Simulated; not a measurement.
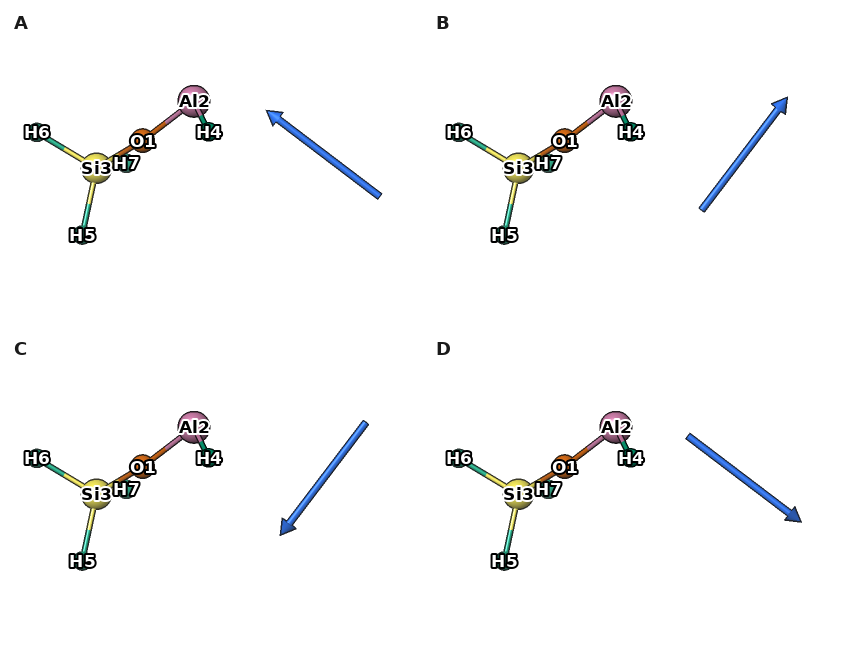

The same molecule four times, each with an arrow. The species is neutral and a spin doublet. The geometry was computed by an optimisation with PBE0-D4/def2-TZVP. No frequency run is at hand to confirm it as a minimum. Level of theory: UKS PBE0-D4/def2-TZVP.

> Which arrow points along the dipole moment, from the negative to the positive end?

B. The dipole moment is 0.69 D; it points from the side of H5 to the side of Al2 (the outermost atoms at the two ends).

The PBE0-D4/def2-TZVP run behind this (7 atoms in its input) took 63 s of wall time on 2 threads of Intel Xeon 6975P-C. The host was shared, and the program was a development build.
